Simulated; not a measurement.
## Os(0001) / 4.5 Å / 2 layers Ru(0001) / 4.5 Å / Os(0001) under bias

Does scattering inside the middle film matter for Os(0001) / 4.5 Å / 2 layers Ru(0001) / 4.5 Å / Os(0001)?

Program: an electronic-structure code. Level of theory: plane-wave DFT, PBE, PAW files; density and current solved under bias between two reservoirs (Landauer), atoms on ideal sites; PAW set soft_1. Results are calculated unless marked as measured.

### 1. The starting structure

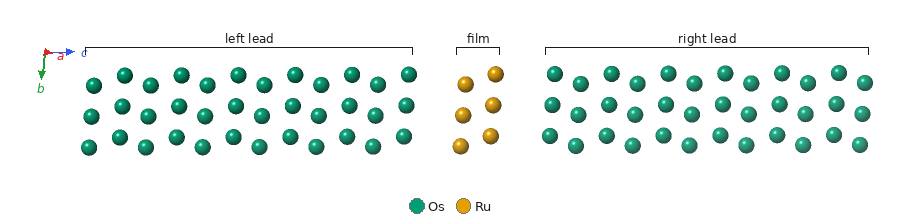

Start, viewed from the side, with the c axis across the page; osmium teal, ruthenium orange. 1×3×1 cells are drawn.

The cell holds 26 atoms: 24 Os and 2 Ru. Its edges and angles: a = 2.734 Å, b = 2.734 Å, c = 72.614 Å, α = 90.0°, β = 90.0°, γ = 120.0°. It derives from Os and Ru. Regions: left lead, 12 atoms (12 Os); right lead, 12 atoms (12 Os); film, 2 atoms (2 Ru). Vacuum lies along c.

### 2. With a voltage probe of 50 meV

The density is solved on a 8×8 mesh with one point along the slab's normal, since vacuum closes the cell; the transmission takes a finer 16×16 mesh, because tunnelling weighs small parts of the zone. The current is taken at 300 K, and the energy step of 0.036 eV resolves that Fermi function; the density is filled with the wider smearing of 0.1 eV, which the coarser mesh needs. The outer part of each lead acts as a reservoir. The middle film gets a voltage probe: a level width of 0.05 eV and a Fermi level of its own, at which no net current enters it.

The input, input.yaml:

```yaml
crystal:
  lattice:
    - [2.7341, 0.0, 0.0]
    - [-1.36705, 2.3678000565, 0.0]
    - [0.0, 0.0, 72.6135584784]
  atoms:
    - { symbol: Os, position: [0.3333333333, 0.6666666667, 0.0964007294] }
    - { symbol: Os, position: [0.6666666667, 0.3333333333, 0.1261451744] }
    - { symbol: Os, position: [0.3333333333, 0.6666666667, 0.1558896195] }
    - { symbol: Os, position: [0.6666666667, 0.3333333333, 0.1856340645] }
    - { symbol: Os, position: [0.3333333333, 0.6666666667, 0.2153785096] }
    - { symbol: Os, position: [0.6666666667, 0.3333333333, 0.2451229546] }
    - { symbol: Os, position: [0.3333333333, 0.6666666667, 0.2748673997] }
    - { symbol: Os, position: [0.6666666667, 0.3333333333, 0.3046118447] }
    - { symbol: Os, position: [0.3333333333, 0.6666666667, 0.3343562898] }
    - { symbol: Os, position: [0.6666666667, 0.3333333333, 0.3641007348] }
    - { symbol: Os, position: [0.3333333333, 0.6666666667, 0.3938451799] }
    - { symbol: Os, position: [0.6666666667, 0.3333333333, 0.4235896249] }
    - { symbol: Ru, position: [0.3333333333, 0.6666666667, 0.4855615224] }
    - { symbol: Ru, position: [0.6666666667, 0.3333333333, 0.5144384776] }
    - { symbol: Os, position: [0.6666666667, 0.3333333333, 0.5764103751] }
    - { symbol: Os, position: [0.3333333333, 0.6666666667, 0.6061548201] }
    - { symbol: Os, position: [0.6666666667, 0.3333333333, 0.6358992652] }
    - { symbol: Os, position: [0.3333333333, 0.6666666667, 0.6656437102] }
    - { symbol: Os, position: [0.6666666667, 0.3333333333, 0.6953881553] }
    - { symbol: Os, position: [0.3333333333, 0.6666666667, 0.7251326003] }
    - { symbol: Os, position: [0.6666666667, 0.3333333333, 0.7548770454] }
    - { symbol: Os, position: [0.3333333333, 0.6666666667, 0.7846214904] }
    - { symbol: Os, position: [0.6666666667, 0.3333333333, 0.8143659355] }
    - { symbol: Os, position: [0.3333333333, 0.6666666667, 0.8441103805] }
    - { symbol: Os, position: [0.6666666667, 0.3333333333, 0.8738548256] }
    - { symbol: Os, position: [0.3333333333, 0.6666666667, 0.9035992706] }
kpoints:
  mp_grid: { grid: [8, 8, 1] }
hamiltonian:
  xc: pbe
  pseudopotentials: { kind: paw, paw: { folder: soft_1 } }
scf:
  occupations: { method: fermi_dirac, width: 0.1 }
  max_iter: 80
output:
  current_voltage:
    leads: [[5, 7], [19, 21]]
    bias: [0.5]
    kmesh: [16, 16]
    de: 0.036
    electrode_ends: [11, 14]
    voltage_probe: { sites: [12, 13], broadening: 0.05 }
  write_potential: true
  write_density: true
  volumetric_format: npy
```

Started as:

```sh
$ dft run input.yaml --threads 4 --pin off --max-ram 15360MiB --backend cpu --events-out ev --progress --plain --runs-dir out
```

Numbers of over 12 decimals in the logs are rounded to 6 here.

Log:

```text
Engine: dft, x86_64-unknown-linux-gnu
Pseudopotentials: kind: paw
Pseudopotential: Os, paw, valence charge 16, recommended cutoff 420 eV (normal), soft_1/Os.paw
Pseudopotential: Ru, paw, valence charge 16, recommended cutoff 420 eV (normal), soft_1/Ru.paw
Functional definition: PBE
  parameter kappa = 0.804
  parameter beta = 0.066725
  exchange = pbe_x(kappa = kappa, mu = beta*pi^2/3)
  correlation = pbe_c(beta = beta)
Crystal: 26 atoms, lattice volume = 470.086 Å³
Basis set: ecut = 420 eV, 9237 PW (Γ)
Bands: 250, of which v1, the nominal top of the filled ones, is band 208 counted from 1 (207 counted from 0)
Symmetry: 6 space group operations
Space group: P3m1 (ITA 156), of the structure as read, at distance tolerance 7.8e-5 Å
k-points: 10 of 64 (time reversal used)
Non-local potential: Os, projectors of the file, l = 0: 3, l = 1: 2, l = 2: 2, l = 3: 1
Non-local potential: Ru, projectors of the file, l = 0: 3, l = 1: 2, l = 2: 2, l = 3: 1
PAW form: soft (Blöchl's): semilocal exchange-correlation on the pseudo side does not see the compensation charge
PAW one-centre angular grid: Os, 590 points (default); XC on 64 Gauss nodes
PAW one-centre angular grid: Ru, 590 points (default); XC on 64 Gauss nodes
Initial wavefunctions: pseudopotential atomic-orbital guess
Functional: x = pbe(κ = 0.804, μ = 0.219515), c = pbe(β = 0.066725)
SCF iter   1: F=—  HF=-285020.684045 eV  |F-HF|=—  |Δ(HF+E_count)|=         —  Δρ=7.04e-2  dr2=6.11e2  ethr=3.10e-3  ⟨swp⟩=7.0  Hψ=9687  notcnv=0  defer=14
preconditioner: auto → LDOS  [metal: Δε(μ)=0.052 eV  Ē_g=6.077 eV  σ=0.100 eV  W_gap=0.13  n_scr=102 (ndim 8)  ℏωp=24.7 eV  f_vac=0.182  D(μ)=16.17/eV (n_scr^D=56)  β→1.0]
SCF iter   2: F=—  HF=-285019.652777 eV  |F-HF|=—  |Δ(HF+E_count)|=    1.03e0  Δρ=6.83e-2  dr2=2.84e2  ethr=3.10e-3  ⟨swp⟩=3.7  Hψ=6282  notcnv=0  defer=31
SCF iter   3: F=—  HF=-285013.485650 eV  |F-HF|=—  |Δ(HF+E_count)|=    6.17e0  Δρ=1.38e-2  dr2=1.16e1  ethr=3.10e-3  ⟨swp⟩=3.6  Hψ=6216  notcnv=0  defer=25
SCF iter   4: F=—  HF=-285013.266845 eV  |F-HF|=—  |Δ(HF+E_count)|=   2.19e-1  Δρ=3.30e-3  dr2=1.97e0  ethr=2.78e-3  ⟨swp⟩=2.2  Hψ=3951  notcnv=0  defer=25
SCF iter   5: F=—  HF=-285013.238084 eV  |F-HF|=—  |Δ(HF+E_count)|=   2.88e-2  Δρ=1.39e-3  dr2=3.79e-1  ethr=4.73e-4  ⟨swp⟩=2.0  Hψ=3900  notcnv=0  defer=27
SCF iter   6: F=—  HF=-285013.235999 eV  |F-HF|=—  |Δ(HF+E_count)|=   2.08e-3  Δρ=6.01e-4  dr2=6.13e-2  ethr=9.12e-5  ⟨swp⟩=1.6  Hψ=2983  notcnv=0  defer=27
SCF iter   7: F=—  HF=-285013.236191 eV  |F-HF|=—  |Δ(HF+E_count)|=   1.92e-4  Δρ=2.23e-4  dr2=2.37e-3  ethr=1.47e-5  ⟨swp⟩=2.0  Hψ=3088  notcnv=0  defer=27
SCF iter   8: F=—  HF=-285013.236156 eV  |F-HF|=—  |Δ(HF+E_count)|=   3.50e-5  Δρ=7.84e-5  dr2=8.00e-5  ethr=5.70e-7  ⟨swp⟩=2.4  Hψ=3621  notcnv=0  defer=27
SCF iter   9: F=—  HF=-285013.237562 eV  |F-HF|=—  |Δ(HF+E_count)|=   1.41e-3  Δρ=2.90e-5  dr2=7.00e-5  ethr=1.92e-8  ⟨swp⟩=2.8  Hψ=4377  notcnv=0  defer=27
SCF iter  10: F=—  HF=-285013.237561 eV  |F-HF|=—  |Δ(HF+E_count)|=   4.11e-7  Δρ=1.30e-5  dr2=1.96e-5  ethr=1.68e-8  ⟨swp⟩=1.5  Hψ=2748  notcnv=0  defer=27
SCF iter  11: F=—  HF=-285013.237561 eV  |F-HF|=—  |Δ(HF+E_count)|=   1.14e-8  Δρ=3.49e-6  dr2=5.93e-7  ethr=4.72e-9  ⟨swp⟩=2.0  Hψ=3017  notcnv=0  defer=27
SCF iter  12: F=-285013.237561 eV  HF=-285013.237561 eV  |F-HF|=7.21e-8  |Δ(HF+E_count)|=   3.52e-8  Δρ=1.45e-6  dr2=8.34e-8  ethr=2.40e-11  ⟨swp⟩=8.6  Hψ=7063  notcnv=0
SCF 1 converged in 12 iterations: F = -285013.237561 eV  dr2 = 8.34e-8
  greatest PAW one-centre occupation: 1.000 electrons in one spin orbital (limit 2), on the Os atom at site 3 (counted from 0), in its partial waves of l = 0
bias +0 V, iteration  1: dr2 2.29e-1 eV, mean Fermi level 18.7222 eV
bias +0 V, iteration  2: dr2 9.61e-3 eV, mean Fermi level 18.7240 eV
bias +0 V, iteration  3: dr2 1.02e-3 eV, mean Fermi level 18.7248 eV
bias +0 V, iteration  4: dr2 8.01e-5 eV, mean Fermi level 18.7251 eV
bias +0 V, iteration  5: dr2 5.37e-6 eV, mean Fermi level 18.7252 eV
bias +0 V, iteration  6: dr2 8.15e-7 eV, mean Fermi level 18.7253 eV
bias +0 V, iteration  7: dr2 1.25e-7 eV, mean Fermi level 18.7253 eV
bias +0 V, iteration  8: dr2 1.11e-8 eV, mean Fermi level 18.7253 eV
transmission: 165 of 1650 steps passed
transmission: 330 of 1650 steps passed
[...]
transmission: 1650 of 1650 steps passed
bias +0.5 V, iteration  1: dr2 3.31e2 eV, mean Fermi level 18.7395 eV
bias +0.5 V, iteration  2: dr2 6.77e1 eV, mean Fermi level 18.7302 eV
bias +0.5 V, iteration  3: dr2 1.44e-1 eV, mean Fermi level 18.7269 eV
bias +0.5 V, iteration  4: dr2 1.54e-2 eV, mean Fermi level 18.7259 eV
bias +0.5 V, iteration  5: dr2 3.24e-4 eV, mean Fermi level 18.7259 eV
bias +0.5 V, iteration  6: dr2 3.35e-4 eV, mean Fermi level 18.7254 eV
bias +0.5 V, iteration  7: dr2 1.27e-5 eV, mean Fermi level 18.7256 eV
bias +0.5 V, iteration  8: dr2 1.48e-6 eV, mean Fermi level 18.7256 eV
bias +0.5 V, iteration  9: dr2 1.32e-7 eV, mean Fermi level 18.7255 eV
bias +0.5 V, iteration 10: dr2 1.08e-8 eV, mean Fermi level 18.7255 eV
transmission: 165 of 1650 steps passed
transmission: 330 of 1650 steps passed
[...]
transmission: 1650 of 1650 steps passed
WARN: The output density's exchange-correlation potential varies sharply where the density is thin. Do not read a vacuum level from v_tot or v_xc, or from such a field of the output density. On a cell that repeats whose density bears no net charge and no dipole along the vacuum's axis use v_es (v_loc + v_h of the components); under efield.dipole_correction with no amplitude use v_es + v_field, which holds any externa [...]
SCF converged after 12 iterations
Free energy (F): -285013.237561 eV
Harris-Foulkes:  -285013.237561 eV  (|F-HF|=7.21e-8)
Internal energy: -285012.608271 eV  (E = F + TS)
E sigma→0 (E₀):  -285012.922916 eV
Entropy (-TS):   -0.629290 eV (-24.203 meV/atom)
Fermi energy:    18.716001 eV
--- Per-component energies (eV) ---
  E_band       = -4560.138118
  E_kinetic    = 12710.738120
  E_local      = -602599.313350  (includes V_loc(G=0)·N_el)
  E_nonlocal   = 5537.576006
  E_hartree    = 296341.945427
  E_xc         = -5944.163166
  E_vxc        = -6327.751389  (∫ρ·V_xc dr)
  E_paw        = -224135.004270  (= ΣΔE_a)
  E_vpaw       = -6565.314826  (= ΣTr[D̂ρ^β])
  E_aug_tail   = 0.011830  (compensation charges beyond the density's cutoff)
  E_ewald      = 233075.601131
  E_smearing   = -0.629290  (= −TS)
  E_closure    = -0.000000  (closes the sum)
  Σ components = -285013.237561   (vs F -285013.237561, Δ=0.00e0)
--- Band table (eV; the first three rows and the last of 10) ---
  k-point 0: bands = [... 204 lower, 17.3357, 17.3359, 17.3359, 17.6296, 17.6533, 17.6533, 17.6536, 17.6536, ... 38 higher]
  k-point 1: bands = [... 204 lower, 17.0569, 17.0835, 17.1987, 17.1993, 17.2591, 17.3532, 17.3549, 17.5038, ... 38 higher]
  k-point 2: bands = [... 204 lower, 17.9266, 17.9268, 17.9913, 17.9973, 18.0260, 18.0617, 18.1826, 18.2776, ... 38 higher]
  k-point 9: bands = [... 204 lower, 19.4611, 19.5141, 19.6745, 19.6907, 19.7015, 19.7117, 20.0773, 20.0774, ... 38 higher]
--- Current–voltage curve ---
  leads      : [5, 7] from 7.00 to 30.76 and [19, 21] from 41.86 to 65.61 Å, reservoirs outside 22.12 and 50.49
  electrodes : end at 30.76 and 41.86 Å
  density    : 276 bands, filled at a thermal energy of 1.000e-1 eV; current at 300 K
  bias (V)   current (A)   every other point   every other energy   edges, levels   drop (V)   electrons moved   misfit (meV)   iterations
        +0      0.0000e0            0.0000e0             0.0000e0        0.0000e0     +0.000            0.00e0           68.8   8
      +0.5     2.7785e-6           3.5092e-6            2.7772e-6       7.3296e-9     +0.427           2.50e-3           77.7   10
  At 0 V the conductance is 6.6668e-6 S, 1.0298e14 S/m².
```

The job ended after 4.3 min (4 threads of Intel Xeon Platinum 8488C (Sapphire Rapids), shared host; peak memory 3.3 GiB).

This step gave:

```yaml
free_energy: -285013.2376 eV
energy_at_zero_smearing: -285012.9229 eV
fermi_energy: 18.72 eV
conductance_at_0_v: 1.03e14 S/m²
conductance_at_0_v_per_cell: 0.08604 G₀
current_at_0p5_v: 2.78e-6 A
voltage_drop_at_0p5_v: 0.4274 V
cell_area: 6.474 Å²
i_v_at_the_lowest_positive_bias_per_cell: 0.07172 G₀
```

Cell area 6.474 Å². The current through one cell, I by bias:

| bias (V) | current through one cell, I (μA) |
| --- | --- |
| 0.000 | 0 |
| 0.500 | 2.78 |

Curves for up to five of the biases; the window between the two Fermi levels is ±V/2. Table of transmission per spin, zone mean by energy, zero at the mean Fermi level; read off at these points:

```
energy (eV)     0 V   0.5 V
     -0.540       -  0.0955
     -0.468       -  0.0995
     -0.396       -  0.0986
     -0.360       -  0.0839
     -0.288  0.0463  0.0357
     -0.216  0.0563  0.0361
     -0.144   0.103  0.0355
     -0.108  0.0758  0.0399
     -0.036  0.0615  0.0519
      0.000  0.0559  0.0493
      0.036  0.0497  0.0487
      0.108  0.0426  0.0433
      0.144  0.0421  0.0431
      0.216  0.0463  0.0460
      0.288  0.0729  0.0461
      0.360       -  0.0484
      0.396       -  0.0510
      0.468       -  0.0611
      0.540       -  0.0697
```

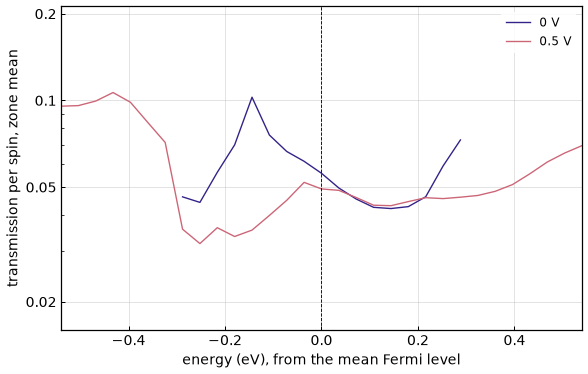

Transmission per spin, zone mean, plotted against energy.

The open channels of the leads at 0 V, zone mean by energy, zero at the Fermi level:

```csv
energy (eV),channels left,channels right
-0.288,1.31,1.31
-0.252,1.34,1.34
-0.216,1.34,1.34
-0.180,1.24,1.24
-0.144,1.24,1.24
-0.108,1.24,1.24
-0.072,1.20,1.20
-0.036,1.20,1.20
0.000,1.20,1.20
0.036,1.19,1.19
0.072,1.21,1.21
0.108,1.21,1.21
0.144,1.17,1.17
0.180,1.17,1.17
0.216,1.12,1.12
0.252,1.12,1.12
0.288,1.14,1.14
```

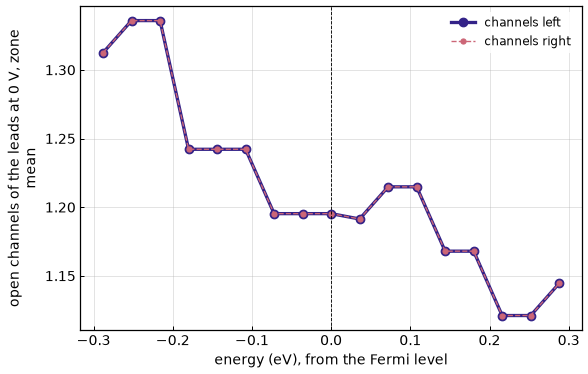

Open channels of the leads at 0 V, zone mean against energy.

Table of Hartree potential energy less that at 0 V, planar mean, 0.5 V by z:

| z (Å) | Hartree potential energy less that at 0 V, planar mean, 0.5 V (eV) |
| --- | --- |
| 0 | -5.5e-4 |
| 5 | 0.233 |
| 10 | 0.250 |
| 15 | 0.242 |
| 20 | 0.224 |
| 25 | 0.195 |
| 30 | 0.197 |
| 35 | 0.00326 |
| 40 | -0.0833 |
| 45 | -0.183 |
| 50 | -0.221 |
| 55 | -0.236 |
| 60 | -0.247 |
| 65 | -0.251 |
| 70 | -0.126 |

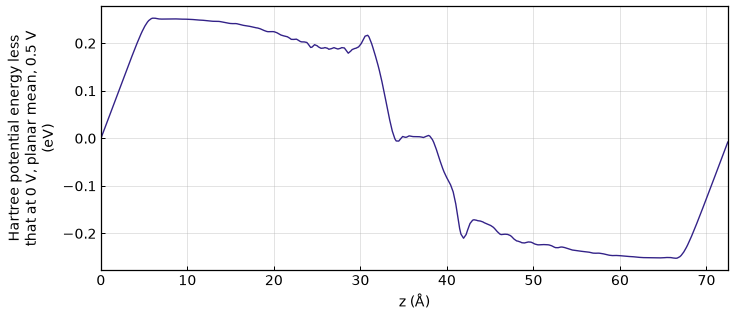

Hartree potential energy less that at 0 V, planar mean, 0.5 V, plotted against z.

The biased cycles converged, and the potential of a lead differs from one period to the next by at most 78 meV, more than the few hundredths of an eV wanted.

By hand: at 0.5 V the transmission averages 0.0433 per spin between −V/2 and V/2, so I ≈ G0 T V = 7.748×10⁻⁵ S × 0.0433 × 0.5 V = 1.7e-6 A, against 2.8e-6 A from the program's sum. The listed transmission is the coherent part alone; the rest of the current passes by way of the voltage probe.

(Continued in part 2 of 2.)

[Logs are printed without paths, hosts, clocks, repeated set-up lines and the standing remarks that a program may print on its own settings, such as how far it seeks lower states.]

[Hosts, paths, dates, database ids (printed as entryN), source tags and the programs' standing remarks are cut or masked in the printed files.]
